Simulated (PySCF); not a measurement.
## Run report: C2H11GeNSi, excited-state calculation

The run: excited-state calculation of C2H11GeNSi. Method and program: TDDFT X3LYP/def2-SVP, vertical, gas phase, core orbitals frozen in the response (PySCF 2.14.0).

The geometry comes from this level: GFN2-xTB. It belongs to a series of runs on one base structure; here: X3LYP/def2-SVP; 6 states; grid level 4.

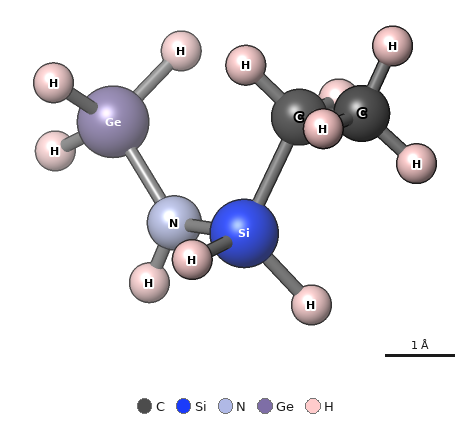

Fig. 1: The input geometry (ball-and-stick view, seen at a tilt). Sticks mark near contacts.

**Summary**

```tsv
quantity	value
outcome	converged
total energy	−2503.496481 hartree
HOMO	−6.71 eV
LUMO	0.59 eV
dipole moment	0.31 D
mean polarisability	77.04 a.u.
lowest singlet excitation	6.06 eV
hardware	1 CPU thread, shared host
wall time	26 s
peak memory	0.7 GiB
```

Settings noted for this run: X3LYP/def2-SVP; 6 states; grid level 4. Spin–orbit coupling is left out, which matters for the heavy atoms.

**The input**
```
{"job": {"kind": "uv", "xc": "X3LYP", "basis": "def2-SVP", "nstates": 6, "ntriplets": 2, "tda": false, "grid": 4}, "charge": 0, "multiplicity": 1}
C     -2.511116    -0.059476     0.239839
C     -1.017320     0.166992     0.423245
Si     0.048936    -1.078119    -0.530390
N      1.696769    -0.630278    -0.233416
Ge     2.359589     1.033692     0.053362
H     -2.785937     0.028796    -0.808871
H     -3.092800     0.667267     0.805584
H     -2.789949    -1.055287     0.577815
H     -0.764190     1.180011     0.097518
H     -0.773695     0.114594     1.486261
H     -0.104086    -2.448730    -0.025918
H     -0.290789    -1.033025    -1.964436
H      2.371504    -1.307179    -0.550035
H      1.822505     1.548483     1.350633
H      1.973995     1.982230    -1.046306
H      3.848983     0.898972     0.113706
```

The first line tells a small driver script what to run in PySCF; the rest is the geometry in Å.

Run as:
```bash
OMP_NUM_THREADS=1 python <driver script> task.json out
```

**Output**
```
coarse grid: 56504 points
cycle   1  E = -2503.4078289912  dE = -4.010e-01  |g| = 6.789e-01  |ddm| = 3.776e+00
cycle   2  E = -2503.3062377542  dE =  1.016e-01  |g| = 9.521e-01  |ddm| = 1.473e+00
cycle   3  E = -2503.4930940994  dE = -1.869e-01  |g| = 1.218e-01  |ddm| = 1.001e+00
cycle   4  E = -2503.4962674948  dE = -3.173e-03  |g| = 3.198e-02  |ddm| = 1.406e-01
cycle   5  E = -2503.4964750985  dE = -2.076e-04  |g| = 6.415e-03  |ddm| = 3.263e-02
cycle   6  E = -2503.4964847482  dE = -9.650e-06  |g| = 2.301e-03  |ddm| = 8.249e-03
final grid: 316984 points
cycle   7  E = -2503.4964795434  dE =  5.938e-07  |g| = 2.848e-03  |ddm| = 4.493e-03
cycle   8  E = -2503.4964782148  dE =  1.329e-06  |g| = 3.709e-03  |ddm| = 5.620e-03
cycle   9  E = -2503.4964812460  dE = -3.031e-06  |g| = 2.823e-04  |ddm| = 3.294e-03
cycle  10  E = -2503.4964812621  dE = -1.610e-08  |g| = 3.342e-05  |ddm| = 2.732e-04
cycle  11  E = -2503.4964812624  dE = -2.701e-10  |g| = 7.761e-06  |ddm| = 3.990e-05
```

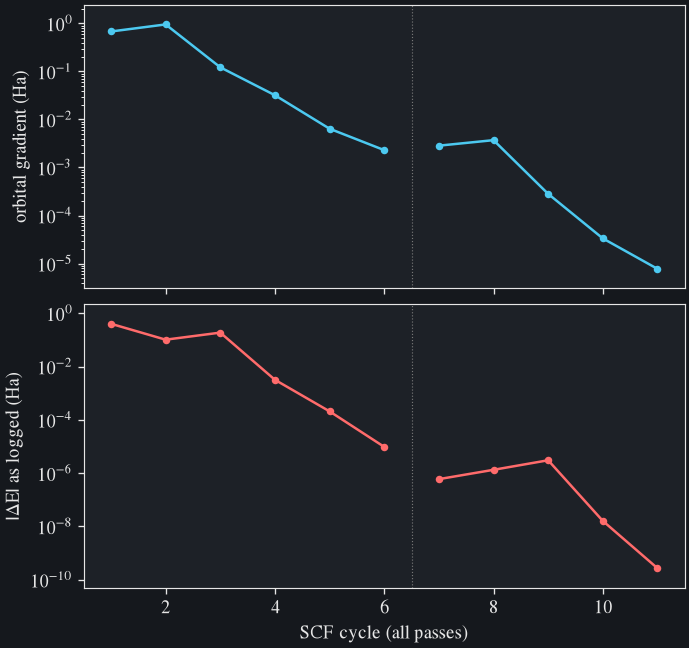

Fig. 2: Convergence of the self-consistent field: orbital gradient and size of the energy change against the SCF cycle. The dotted line marks the change from a coarse to the final integration grid. The first 6 cycles use a coarse grid, the final grid takes over at cycle 7, and the field converges after 11 cycles in all.

```
converged SCF energy = -2503.4964812624

Static polarisability (au): isotropic 77.037, principal 67.720 74.752 88.640

Singlet excitations
state   eV       nm        f      main configurations
  1   6.0594    204.6   0.00464   H->L 0.99
  2   6.7870    182.7   0.00857   H->L+1 0.96
  3   7.4123    167.3   0.01334   H->L+2 0.94
  4   7.6344    162.4   0.01417   H->L+3 0.90
  5   7.7393    160.2   0.00111   H-1->L 0.93
  6   7.9097    156.7   0.09538   H->L+4 0.92

Triplet excitations (Tamm-Dancoff, eV): 5.6329 6.6618
```

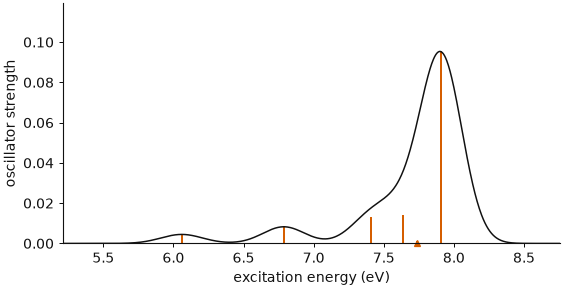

Fig. 3: Computed excitations as sticks (degenerate states added up, dark ones marked on the axis), with a Gaussian envelope of 0.35 eV full width at half maximum, scaled to the tallest. Of the 6 states the lowest lies at 6.06 eV (f = 0.005); the strongest line is at 7.91 eV, or 157 nm (f = 0.095).

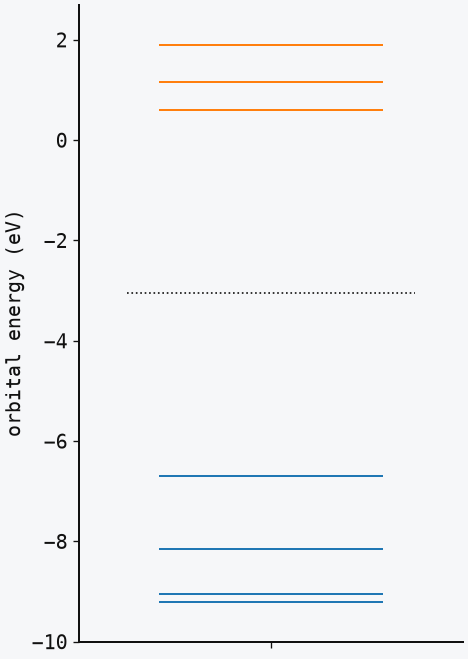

Fig. 4: Orbital energies near the frontier; the dotted line parts filled from empty levels, and levels within 0.02 eV of each other stand side by side. Highest filled −6.71 eV, lowest empty 0.59 eV, 7.30 eV apart.

Hardware used: one thread of Intel Xeon Platinum 8488C. The machine was shared with other jobs.
